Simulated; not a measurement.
# Sr: which structure wins, without relativity

Aim: relax Sr in several structures (fcc, bcc, hcp) and rank them by energy, without relativity. The runs shown use PAW and LAPW.

Computed with an electronic-structure code (DFT PBE, with the methods named in each step, unless a step's input says otherwise).

### Step 1. The starting structure

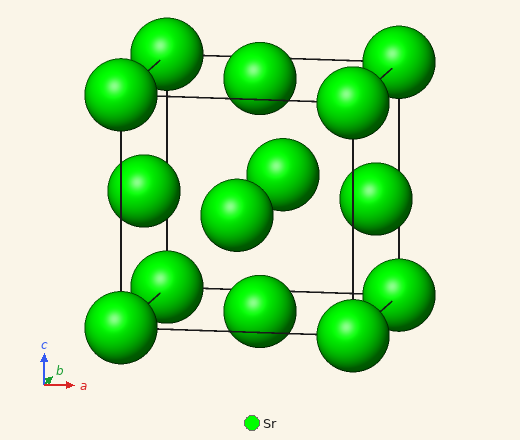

The starting structure, seen slightly off an axis (strontium green). Atoms on the faces are drawn again on the opposite ones. The cell drawn here is the conventional one.

As a file:

```cif
data_structure
_symmetry_space_group_name_H-M 'P 1'
_symmetry_Int_Tables_number 1
_cell_length_a 4.2697
_cell_length_b 4.2697
_cell_length_c 4.2697
_cell_angle_alpha 60.000
_cell_angle_beta 60.000
_cell_angle_gamma 60.000
_cell_volume 55.04
loop_
_atom_site_label
_atom_site_type_symbol
_atom_site_fract_x
_atom_site_fract_y
_atom_site_fract_z
_atom_site_occupancy
Sr1 Sr 0.00000 0.00000 0.00000 1
```

The PAW steps are scalar-relativistic and only prepare the cells; LAPW drops relativity.

### Step 2. Fcc relaxed, PAW

input.yaml

```yaml
crystal:
  lattice:
    - [0.0, 3.0191369257, 3.0191369257]
    - [3.0191369257, 0.0, 3.0191369257]
    - [3.0191369257, 3.0191369257, 0.0]
  atoms:
    - { symbol: Sr, position: [0.0, 0.0, 0.0] }
kpoints:
  mp_grid: { grid: [12, 12, 12] }
scf:
  occupations: { method: fermi_dirac, width: 0.05 }
hamiltonian:
  xc: pbe
  pseudopotentials: { kind: paw }
output:
  forces: true
  stress: true
relax:
  f_tol: 0.005
  max_steps: 40
  cell: {}
```

Command:

```
$ dft run input.yaml --threads 1 --pin off --max-ram 3072MiB --backend cpu --events-out ev --progress --plain --runs-dir out
```

Output, cut to the lines that bear on the results:

```text
[...]
Pseudopotentials: kind: paw
Pseudopotential: Sr, paw, valence charge 10, recommended cutoff 420 eV (normal)
Functional definition: PBE
[...]
Crystal: 1 atoms, lattice volume = 55.040 Å³
Basis set: ecut = 420 eV, 1067 PW (Γ), exchange–correlation on 60×60×60 points (8 copies of the dense FFT grid, shifted against one another)
Bands: 9, of which v1, the nominal top of the filled ones, is band 5 counted from 1 (4 counted from 0)
Symmetry: 48 space group operations
Space group: Fm-3m (ITA 225), of the structure as read, at distance tolerance 3.8e-5 Å
k-points: 72 of 1728
[...]
SCF iter   1: F=—  HF=-3544.225302 eV  |F-HF|=—  |Δ(HF+E_count)|=         —  Δρ=9.21e-4  dr2=7.25e-4  ethr=1.77e-3  ⟨swp⟩=7.0  Hψ=5697  notcnv=0
[...]
relax step   1: F+E_penalty+E_count = -3544.22588129 eV  Δ(F+E_penalty+E_count) = +0.000e0 eV  max|allowed force component| = 0.000e0 eV/Å  Δτ_max = 0.0000 Å  P = -0.051 GPa  Ω = 55.040 Å³  (6 SCF iters, dr2 threshold 1.00e-7 eV, accepted)
[...]
relax step   2: F+E_penalty+E_count = -3544.22590275 eV  Δ(F+E_penalty+E_count) = -2.146e-5 eV  max|allowed force component| = 0.000e0 eV/Å  Δτ_max = 0.0000 Å  P = -0.034 GPa  Ω = 54.963 Å³  energy of the carried Pulay correction = +9.361e-7 eV  (3 SCF iters, dr2 threshold 6.39e-9 eV, accepted)
[...]
relax step   3: F+E_penalty+E_count = -3544.22590171 eV  Δ(F+E_penalty+E_count) = +1.044e-6 eV  max|allowed force component| = 0.000e0 eV/Å  Δτ_max = 0.0000 Å  P = -0.034 GPa  Ω = 54.963 Å³  stress off target by 3.45e-2 GPa  SCF on the basis re-selected at this cell (its energy is not [...]
SCF converged after 3 iterations
Free energy (F): -3544.225902 eV
[...]
E sigma→0 (E₀):  -3544.220008 eV
Entropy (-TS):   -0.011788 eV (-11.788 meV/atom)
Fermi energy:    5.071460 eV
[...]
--- Forces (eV/Å), atoms counted from 1 ---
  atom   1  Sr     0.00000000    -0.00000000     0.00000000
[...]
--- Stress (GPa, compression-positive) ---
       -0.034474       0.000000       0.000000
        0.000000      -0.034474       0.000000
        0.000000       0.000000      -0.034474
  P = ⅓ Tr σ = -0.0345 GPa (-0.345 kbar)
--- Relaxed structure (2 steps of the walk, 2 accepted, 1 SCFs on fresh bases) ---
  F+E_penalty+E_count = -3544.22590171 eV   max|allowed force component| = 0.000e0 eV/Å   (the final SCF, on the basis selected at the relaxed cell)
  cell:  # Å, volume = 54.9627 Å³
    - [-2.219273365890071e-35, 3.01772227224514, 3.01772227224514]
    - [3.01772227224514, -3.8215290246716924e-35, 3.01772227224514]
    - [3.01772227224514, 3.01772227224514, 1.2837949067256468e-35]
  atoms:
    - { symbol: Sr, position: [0.0, 0.0, 0.0] }
```

Wall time 4.8 s (1 thread of Arm Neoverse V1, shared host); peak memory 0.31 GiB.

Step by step:

| step | energy from step 1 (eV/cell) | largest force component (eV/Å) | pressure (GPa) | volume (Å³) |
| --- | --- | --- | --- | --- |
| 1 | 0.0000 | 0.0000 | -0.05 | 55.04 |
| 2 | 0.0000 | 0.0000 | -0.03 | 54.96 |
| 3 | 0.0000 | 0.0000 | -0.03 | 54.96 |

Step 1 is the start. Step 3 repeats the geometry before on a plane-wave basis chosen anew for that cell, so the energy can jump there without any move; the table keeps such jumps.

| input's cell | before | after | change |
| --- | --- | --- | --- |
| a (Å) | 4.270 | 4.268 | -0.0 % |
| b (Å) | 4.270 | 4.268 | -0.0 % |
| c (Å) | 4.270 | 4.268 | -0.0 % |
| volume (Å³/atom) | 55.04 | 54.96 | -0.1 % |

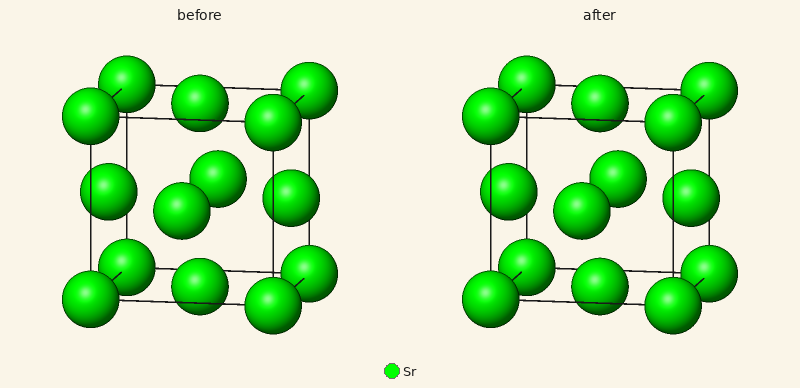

Start (left) and end (right) at the same scale.

### Step 3. Fcc relaxed, LAPW

input.yaml

```yaml
crystal:
  lattice:
    - [0.0, 3.0177222722, 3.0177222722]
    - [3.0177222722, 0.0, 3.0177222722]
    - [3.0177222722, 3.0177222722, 0.0]
  atoms:
    - { symbol: Sr, position: [0.0, 0.0, 0.0] }
kpoints:
  mp_grid: { grid: [12, 12, 12] }
scf:
  occupations: { method: fermi_dirac, width: 0.05 }
hamiltonian:
  xc: pbe
  pseudopotentials:
    kind: all_electron
    lapw: { basis_error: 0.0005 }
    relativity: none
output:
  forces: true
  stress: true
  eigenvalues: true
  populations: true
relax:
  f_tol: 0.005
  max_steps: 25
  cell: {}
```

Command:

```
$ dft run input.yaml --threads 1 --pin off --max-ram 3072MiB --backend cpu --events-out ev --progress --plain --runs-dir out
```

Output, cut to the lines that bear on the results:

```text
[...]
Sr: projections on atomic orbitals take those of the free atom 1s2 2s2 2p6 3s2 3p6 3d10 4s2 4p6 5s2, of charge +0.00 (hamiltonian.pseudopotentials.projection_atoms)
LAPW: plane waves up to 4.715 Å⁻¹, error target 5.0e-4 eV per atom; Sr in spheres of 2.070 Å, 20 of its electrons in bands, Dirac shells []
[...]
Pseudopotentials: kind: all_electron
Pseudopotential: Sr, LAPW, valence charge 20, Schrödinger's equation, point nucleus
[... 1 set-up line as earlier in the session ...]
[...]
Crystal: 1 atoms, lattice volume = 54.963 Å³
Basis set: ecut = 84.68316037154159 eV, 113 PW (Γ), exchange–correlation at level 2
Bands: 14, of which v1, the nominal top of the filled ones, is band 10 counted from 1 (9 counted from 0)
[... 2 set-up lines as earlier in the session ...]
k-points: 72 of 1728
[...]
--- Stress (GPa, compression-positive) ---
        0.013896       0.000000      -0.000000
        0.000000       0.013896       0.000000
       -0.000000       0.000000       0.013896
  P = ⅓ Tr σ = 0.0139 GPa (0.139 kbar)
--- Band table (eV; the first three rows and the last of 72) ---
  k-point 0: bands = ["-120.1428", "-120.1428", "-120.1428", "-120.1412", "-120.1412", "-29.0702", "-12.3778", "-12.3778", "-12.3778", "2.5303", "8.2045", "8.2045", "8.2045", "9.6151"]
[...]
--- Relaxed structure (1 steps of the walk, 1 accepted, 1 SCFs on fresh bases) ---
  F+E_penalty+E_count = -85253.63660564 eV   max|allowed force component| = 0.000e0 eV/Å   (the final SCF, on the basis selected at the relaxed cell)
  cell:  # Å, volume = 54.9627 Å³
    - [0.0, 3.0177222722, 3.0177222722]
    - [3.0177222722, 0.0, 3.0177222722]
    - [3.0177222722, 3.0177222722, 0.0]
  atoms:
    - { symbol: Sr, position: [0.0, 0.0, 0.0] }
--- Löwdin populations: 1 site ---
  site symbol       q [e]
     0     Sr     37.5150
  spilling = 0.012763 (of n_electrons = 38.000000)
```

Run time: 6 s. Hardware: 1 thread of Arm Neoverse V1, shared host; peak memory 0.23 GiB.

Step by step:

| step | energy from step 1 (eV/cell) | largest force component (eV/Å) | pressure (GPa) | volume (Å³) |
| --- | --- | --- | --- | --- |
| 1 | 0.0000 | 0.0000 | 0.01 | 54.96 |
| 2 | 0.0000 | 0.0000 | 0.01 | 54.96 |

Step 1 is the start. Step 2 repeats the geometry before on a plane-wave basis chosen anew for that cell, so the energy can jump there without any move; the table keeps such jumps.

| input's cell | before | after | change |
| --- | --- | --- | --- |
| a (Å) | 4.268 | 4.268 | -0.0 % |
| b (Å) | 4.268 | 4.268 | -0.0 % |
| c (Å) | 4.268 | 4.268 | -0.0 % |
| volume (Å³/atom) | 54.96 | 54.96 | -0.0 % |

Result: pressure 0.01 GPa; no gap.

### Step 4. Bcc relaxed, PAW

input.yaml

```yaml
crystal:
  lattice:
    - [-2.396290566, 2.396290566, 2.396290566]
    - [2.396290566, -2.396290566, 2.396290566]
    - [2.396290566, 2.396290566, -2.396290566]
  atoms:
    - { symbol: Sr, position: [0.0, 0.0, 0.0] }
kpoints:
  mp_grid: { grid: [12, 12, 12] }
scf:
  occupations: { method: fermi_dirac, width: 0.05 }
hamiltonian:
  xc: pbe
  pseudopotentials: { kind: paw }
output:
  forces: true
  stress: true
relax:
  f_tol: 0.005
  max_steps: 40
  cell: {}
```

Command:

```
$ dft run input.yaml --threads 1 --pin off --max-ram 3072MiB --backend cpu --events-out ev --progress --plain --runs-dir out
```

Output:

```text
Engine: dft
[... 3 set-up lines as earlier in the session ...]
  parameter kappa = 0.804
  parameter beta = 0.06672455060314922
  exchange = pbe_x(kappa = kappa, mu = beta*pi^2/3)
  correlation = pbe_c(beta = beta)
Crystal: 1 atoms, lattice volume = 55.040 Å³
Basis set: ecut = 420 eV, 1061 PW (Γ), exchange–correlation on 60×60×60 points (8 copies of the dense FFT grid, shifted against one another)
Bands: 9, of which v1, the nominal top of the filled ones, is band 5 counted from 1 (4 counted from 0)
[... 1 set-up line as earlier in the session ...]
Space group: Im-3m (ITA 229), of the structure as read, at distance tolerance 3.8e-5 Å
k-points: 72 of 1728
Non-local potential: Sr, projectors of the file, l = 0: 3, l = 1: 2, l = 2: 2
PAW form: soft (Blöchl's): semilocal exchange-correlation on the pseudo side does not see the compensation charge
PAW one-centre angular grid: Sr, 110 points (default); XC on 64 Gauss nodes
Initial density: superposition of atomic densities (neutral atoms: chi_scale 0, normalization atom), corrected by the library's trained network
Initial wavefunctions: pseudopotential atomic-orbital guess
Functional: x = pbe(κ = 0.804, μ = 0.2195149727645171), c = pbe(β = 0.06672455060314922)
SCF iter   1: F=—  HF=-3544.217815 eV  |F-HF|=—  |Δ(HF+E_count)|=         —  Δρ=8.94e-4  dr2=3.21e-4  ethr=1.77e-3  ⟨swp⟩=7.4  Hψ=5774  notcnv=0
preconditioner: auto → Kerker (q_TF=auto, 2.053 Å⁻¹)  [metal: Δε(μ)=0.022 eV  Ē_g=3.515 eV  σ=0.050 eV  W_gap=0.11  n_scr=12 (ndim 8)  ℏωp=7.1 eV  f_vac=0.000  D(μ)=1.33/eV (n_scr^D=12)]
SCF iter   2: F=—  HF=-3544.218332 eV  |F-HF|=—  |Δ(HF+E_count)|=   5.17e-4  Δρ=4.74e-4  dr2=1.12e-4  ethr=3.21e-6  ⟨swp⟩=3.2  Hψ=1901  notcnv=0
SCF iter   3: F=—  HF=-3544.218441 eV  |F-HF|=—  |Δ(HF+E_count)|=   1.10e-4  Δρ=1.42e-4  dr2=1.21e-5  ethr=1.12e-6  ⟨swp⟩=2.0  Hψ=741  notcnv=0
SCF iter   4: F=—  HF=-3544.218447 eV  |F-HF|=—  |Δ(HF+E_count)|=   5.57e-6  Δρ=3.96e-5  dr2=1.19e-6  ethr=1.21e-7  ⟨swp⟩=2.0  Hψ=725  notcnv=0
iter 5 did not close the SCF: its close was put off for the readings that it lacked (scf_convergence_deferred on its scf_iter line)
SCF iter   5: F=-3544.218447 eV  HF=-3544.218447 eV  |F-HF|=5.97e-9  |Δ(HF+E_count)|=   2.30e-7  Δρ=8.87e-6  dr2=5.47e-8  ethr=1.19e-8  ⟨swp⟩=2.0  Hψ=740  notcnv=0
SCF iter   6: F=-3544.218447 eV  HF=-3544.218447 eV  |F-HF|=5.78e-10  |Δ(HF+E_count)|=   6.50e-9  Δρ=2.22e-6  dr2=3.32e-9  ethr=5.47e-10  ⟨swp⟩=3.0  Hψ=2604  notcnv=0
SCF 1 converged in 6 iterations: F = -3544.218447 eV  dr2 = 3.32e-9
relax step   1: F+E_penalty+E_count = -3544.21844725 eV  Δ(F+E_penalty+E_count) = +0.000e0 eV  max|allowed force component| = 0.000e0 eV/Å  Δτ_max = 0.0000 Å  P = -0.236 GPa  Ω = 55.040 Å³  (6 SCF iters, dr2 threshold 1.00e-7 eV, accepted)
Crystal: 1 atoms, lattice volume = 54.686 Å³
Basis set: ecut = 420 eV, 1055 PW (Γ), exchange–correlation on 60×60×60 points (8 copies of the dense FFT grid, shifted against one another)
Initial density: handed on by an earlier stage of this run
Initial wavefunctions: those handed on with the density
iter 1 solved again at ethr=3.22e-8 eV; its pass at ethr=3.10e-3 eV (dr2=3.22e-6 eV) is discarded
SCF iter   1: F=—  HF=-3544.218897 eV  |F-HF|=—  |Δ(HF+E_count)|=         —  Δρ=6.93e-5  dr2=1.99e-6  ethr=3.22e-8  ⟨swp⟩=3.0  Hψ=6334  notcnv=0
preconditioner: auto → Kerker (q_TF=auto, 2.055 Å⁻¹)  [metal: Δε(μ)=0.028 eV  Ē_g=3.524 eV  σ=0.050 eV  W_gap=0.14  n_scr=12 (ndim 8)  ℏωp=7.1 eV  f_vac=0.000  D(μ)=1.31/eV (n_scr^D=12)]
SCF iter   2: F=—  HF=-3544.218898 eV  |F-HF|=—  |Δ(HF+E_count)|=   1.00e-6  Δρ=4.23e-5  dr2=8.45e-7  ethr=1.99e-8  ⟨swp⟩=1.0  Hψ=648  notcnv=0
SCF iter   3: F=-3544.218898 eV  HF=-3544.218898 eV  |F-HF|=5.91e-9  |Δ(HF+E_count)|=   3.92e-7  Δρ=5.99e-6  dr2=2.79e-8  ethr=1.00e-9  ⟨swp⟩=3.8  Hψ=2582  notcnv=0
SCF 2 converged in 3 iterations: F = -3544.218898 eV  dr2 = 2.79e-8
relax step   2: F+E_penalty+E_count = -3544.21889797 eV  Δ(F+E_penalty+E_count) = -4.507e-4 eV  max|allowed force component| = 0.000e0 eV/Å  Δτ_max = 0.0000 Å  P = -0.167 GPa  Ω = 54.686 Å³  energy of the carried Pulay correction = +4.527e-6 eV  (3 SCF iters, dr2 threshold 1.00e-7 eV, accepted)
Crystal: 1 atoms, lattice volume = 53.858 Å³
iter 1 solved again at ethr=1.95e-7 eV; its pass at ethr=3.10e-3 eV (dr2=1.95e-5 eV) is discarded
SCF iter   1: F=—  HF=-3544.219326 eV  |F-HF|=—  |Δ(HF+E_count)|=         —  Δρ=1.66e-4  dr2=1.17e-5  ethr=1.95e-7  ⟨swp⟩=3.0  Hψ=6384  notcnv=0
preconditioner: auto → Kerker (q_TF=auto, 2.061 Å⁻¹)  [metal: Δε(μ)=0.010 eV  Ē_g=3.538 eV  σ=0.050 eV  W_gap=0.05  n_scr=12 (ndim 8)  ℏωp=7.2 eV  f_vac=0.000  D(μ)=1.26/eV (n_scr^D=12)]
SCF iter   2: F=—  HF=-3544.219330 eV  |F-HF|=—  |Δ(HF+E_count)|=   3.12e-6  Δρ=1.03e-4  dr2=5.05e-6  ethr=1.17e-7  ⟨swp⟩=1.0  Hψ=648  notcnv=0
SCF iter   3: F=—  HF=-3544.219332 eV  |F-HF|=—  |Δ(HF+E_count)|=   2.56e-6  Δρ=1.36e-5  dr2=1.43e-7  ethr=5.05e-8  ⟨swp⟩=2.0  Hψ=752  notcnv=0
SCF iter   4: F=-3544.219332 eV  HF=-3544.219332 eV  |F-HF|=7.07e-10  |Δ(HF+E_count)|=   6.47e-8  Δρ=1.27e-6  dr2=5.59e-10  ethr=6.94e-10  ⟨swp⟩=5.0  Hψ=2309  notcnv=0
SCF 3 converged in 4 iterations: F = -3544.219332 eV  dr2 = 5.59e-10
relax step   3: F+E_penalty+E_count = -3544.21933222 eV  Δ(F+E_penalty+E_count) = -4.342e-4 eV  max|allowed force component| = 0.000e0 eV/Å  Δτ_max = 0.0000 Å  P = +0.005 GPa  Ω = 53.858 Å³  energy of the carried Pulay correction = +1.521e-5 eV  (4 SCF iters, dr2 threshold 6.94e-8 eV, accepted)
Initial wavefunctions: pseudopotential atomic-orbital guess (no wavefunctions were taken with the density)
iter 1 solved again at ethr=1.24e-7 eV; its pass at ethr=3.10e-3 eV (dr2=1.24e-5 eV) is discarded
SCF iter   1: F=—  HF=-3544.219316 eV  |F-HF|=—  |Δ(HF+E_count)|=         —  Δρ=8.32e-6  dr2=4.98e-9  ethr=1.24e-7  ⟨swp⟩=4.5  Hψ=8185  notcnv=0
eigensolver tolerance schedule: the retry pair's looser diagonalisation over-reported the residual by 2495.07 of it (diagonalisation noise at 0.11 of the residual, at the tolerance the schedule requests for it); recorded, not acted on — ethr = c·dr2/N_el stays at c = 1.0e-1
preconditioner: auto → Kerker (q_TF=auto, 2.061 Å⁻¹)  [metal: Δε(μ)=0.010 eV  Ē_g=3.539 eV  σ=0.050 eV  W_gap=0.05  n_scr=12 (ndim 8)  ℏωp=7.2 eV  f_vac=0.000  D(μ)=1.26/eV (n_scr^D=12)]
SCF iter   2: F=—  HF=-3544.219317 eV  |F-HF|=—  |Δ(HF+E_count)|=   1.35e-6  Δρ=4.06e-6  dr2=1.25e-9  ethr=4.98e-11  ⟨swp⟩=2.5  Hψ=1125  notcnv=0
SCF iter   3: F=—  HF=-3544.219317 eV  |F-HF|=—  |Δ(HF+E_count)|=   4.01e-9  Δρ=5.11e-7  dr2=5.94e-11  ethr=1.25e-11  ⟨swp⟩=2.0  Hψ=1013  notcnv=0
SCF iter   4: F=-3544.219317 eV  HF=-3544.219317 eV  |F-HF|=2.73e-12  |Δ(HF+E_count)|=  3.32e-11  Δρ=6.91e-8  dr2=2.78e-12  ethr=1.00e-12  ⟨swp⟩=6.7  Hψ=2782  notcnv=0
SCF 4 converged in 4 iterations: F = -3544.219317 eV  dr2 = 2.78e-12
relax step   4: F+E_penalty+E_count = -3544.21931739 eV  Δ(F+E_penalty+E_count) = +1.483e-5 eV  max|allowed force component| = 0.000e0 eV/Å  Δτ_max = 0.0000 Å  P = +0.005 GPa  Ω = 53.858 Å³  stress off target by 4.66e-3 GPa  SCF on the basis re-selected at this cell (its energy is not comparable with the rows above)  (4 SCF iters)
basis re-selected at this cell: Δ(F+E_penalty+E_count) = +1.483e-5 eV, ΔP = -0.000 GPa vs the last step (what re-selecting the basis moved, of the pressure what is left beyond the Pulay correction that the steps carried, after the strain that the cell walked since its last selection, with what the two solves' SCF thresholds leave and, on support functions, any second-order correction that the steps lacked; it is no measure of the basis error at this ecutwfc). This SCF's stress stands 4.66e-3 GPa from its target on what of the cell is left free (relax.cell.stress_tol is 5.00e-2 GPa) and its largest allowed force component is 0.00e0 eV/Å (relax.f_tol is 5.00e-3 eV/Å): within both
SCF converged after 4 iterations
Free energy (F): -3544.219317 eV
Harris-Foulkes:  -3544.219317 eV  (|F-HF|=2.73e-12)
Internal energy: -3544.208784 eV  (E = F + TS)
E sigma→0 (E₀):  -3544.214051 eV
Entropy (-TS):   -0.010533 eV (-10.533 meV/atom)
Fermi energy:    5.226915 eV
--- Per-component energies (eV) ---
  E_band       = -134.444692
  E_kinetic    = 241.649028
  E_local      = -765.031030  (includes V_loc(G=0)·N_el)
  E_nonlocal   = 202.780190
  E_hartree    = 193.111960
  E_xc         = -171.323469
  E_vxc        = -159.382716  (∫ρ·V_xc dr)
  E_paw        = -2694.707801  (= ΣΔE_a)
  E_vpaw       = -40.684068  (= ΣTr[D̂ρ^β])
  E_aug_tail   = -0.000001  (compensation charges beyond the density's cutoff)
  E_ewald      = -550.687662
  E_smearing   = -0.010533  (= −TS)
  E_closure    = 0.000000  (closes the sum)
  Σ components = -3544.219317   (vs F -3544.219317, Δ=0.00e0)
--- Forces (eV/Å), atoms counted from 1 ---
  atom   1  Sr     0.00000000    -0.00000000     0.00000000
  max |Σ_I F_I| component: 4.03e-31 eV/Å
--- Stress (GPa, compression-positive) ---
        0.004655      -0.000000      -0.000000
       -0.000000       0.004655      -0.000000
       -0.000000       0.000000       0.004655
  P = ⅓ Tr σ = 0.0047 GPa (0.047 kbar)
--- Relaxed structure (3 steps of the walk, 3 accepted, 1 SCFs on fresh bases) ---
  F+E_penalty+E_count = -3544.21931739 eV   max|allowed force component| = 0.000e0 eV/Å   (the final SCF, on the basis selected at the relaxed cell)
  cell:  # Å, volume = 53.8579 Å³
    - [-2.37901060217326, 2.37901060217326, 2.37901060217326]
    - [2.37901060217326, -2.37901060217326, 2.37901060217326]
    - [2.37901060217326, 2.37901060217326, -2.37901060217326]
  atoms:
    - { symbol: Sr, position: [0.0, 0.0, 0.0] }
```

Wall time 6.3 s (1 thread of Arm Neoverse V1, shared host); peak memory 0.32 GiB.

The steps of the relaxation:

| step | energy from step 1 (eV/cell) | largest force component (eV/Å) | pressure (GPa) | volume (Å³) |
| --- | --- | --- | --- | --- |
| 1 | 0.0000 | 0.0000 | -0.24 | 55.04 |
| 2 | -0.0005 | 0.0000 | -0.17 | 54.69 |
| 3 | -0.0009 | 0.0000 | 0.00 | 53.86 |
| 4 | -0.0009 | 0.0000 | 0.00 | 53.86 |

Step 1 is the start. Step 4 repeats the geometry before on a plane-wave basis chosen anew for that cell, so the energy can jump there without any move; the table keeps such jumps.

| input's cell | before | after | change |
| --- | --- | --- | --- |
| a (Å) | 4.150 | 4.121 | -0.7 % |
| b (Å) | 4.150 | 4.121 | -0.7 % |
| c (Å) | 4.150 | 4.121 | -0.7 % |
| volume (Å³/atom) | 55.04 | 53.86 | -2.1 % |

### Step 5. Bcc relaxed, LAPW

input.yaml

```yaml
crystal:
  lattice:
    - [-2.3790106022, 2.3790106022, 2.3790106022]
    - [2.3790106022, -2.3790106022, 2.3790106022]
    - [2.3790106022, 2.3790106022, -2.3790106022]
  atoms:
    - { symbol: Sr, position: [0.0, 0.0, 0.0] }
kpoints:
  mp_grid: { grid: [12, 12, 12] }
scf:
  occupations: { method: fermi_dirac, width: 0.05 }
hamiltonian:
  xc: pbe
  pseudopotentials:
    kind: all_electron
    lapw: { basis_error: 0.0005 }
    relativity: none
output:
  forces: true
  stress: true
  eigenvalues: true
  populations: true
relax:
  f_tol: 0.005
  max_steps: 25
  cell: {}
```

Command:

```
$ dft run input.yaml --threads 1 --pin off --max-ram 3072MiB --backend cpu --events-out ev --progress --plain --runs-dir out
```

Output, cut to the lines that bear on the results:

```text
[...]
Sr: projections on atomic orbitals take those of the free atom 1s2 2s2 2p6 3s2 3p6 3d10 4s2 4p6 5s2, of charge +0.00 (hamiltonian.pseudopotentials.projection_atoms)
LAPW: plane waves up to 4.935 Å⁻¹, error target 5.0e-4 eV per atom; Sr in spheres of 1.998 Å, 20 of its electrons in bands, Dirac shells []
[...]
[... 3 set-up lines as earlier in the session ...]
[...]
Crystal: 1 atoms, lattice volume = 53.858 Å³
Basis set: ecut = 92.79083911172916 eV, 87 PW (Γ), exchange–correlation at level 2
Bands: 14, of which v1, the nominal top of the filled ones, is band 10 counted from 1 (9 counted from 0)
[... 2 set-up lines as earlier in the session ...]
k-points: 72 of 1728
[...]
--- Stress (GPa, compression-positive) ---
        0.039057      -0.000000      -0.000000
       -0.000000       0.039057      -0.000000
       -0.000000      -0.000000       0.039057
  P = ⅓ Tr σ = 0.0391 GPa (0.391 kbar)
--- Band table (eV; the first three rows and the last of 72) ---
  k-point 0: bands = ["-119.9296", "-119.9296", "-119.9296", "-119.9277", "-119.9277", "-28.8604", "-12.1619", "-12.1619", "-12.1619", "2.6696", "8.4204", "8.4204", "8.4204", "9.7337"]
[...]
--- Relaxed structure (1 steps of the walk, 1 accepted, 1 SCFs on fresh bases) ---
  F+E_penalty+E_count = -85253.63440072 eV   max|allowed force component| = 0.000e0 eV/Å   (the final SCF, on the basis selected at the relaxed cell)
  cell:  # Å, volume = 53.8579 Å³
    - [-2.3790106022, 2.3790106022, 2.3790106022]
    - [2.3790106022, -2.3790106022, 2.3790106022]
    - [2.3790106022, 2.3790106022, -2.3790106022]
  atoms:
    - { symbol: Sr, position: [0.0, 0.0, 0.0] }
--- Löwdin populations: 1 site ---
  site symbol       q [e]
     0     Sr     37.5051
  spilling = 0.013023 (of n_electrons = 38.000000)
```

Wall time 6.2 s (1 thread of Arm Neoverse V1, shared host); peak memory 0.24 GiB.

The steps of the relaxation:

| step | energy from step 1 (eV/cell) | largest force component (eV/Å) | pressure (GPa) | volume (Å³) |
| --- | --- | --- | --- | --- |
| 1 | 0.0000 | 0.0000 | 0.04 | 53.86 |
| 2 | 0.0000 | 0.0000 | 0.04 | 53.86 |

Step 1 is the start. Step 2 repeats the geometry before on a plane-wave basis chosen anew for that cell, so the energy can jump there without any move; the table keeps such jumps.

| input's cell | before | after | change |
| --- | --- | --- | --- |
| a (Å) | 4.121 | 4.121 | +0.0 % |
| b (Å) | 4.121 | 4.121 | +0.0 % |
| c (Å) | 4.121 | 4.121 | +0.0 % |
| volume (Å³/atom) | 53.86 | 53.86 | +0.0 % |

Result: pressure 0.04 GPa; no gap.

(Continued in part 2 of 2.)
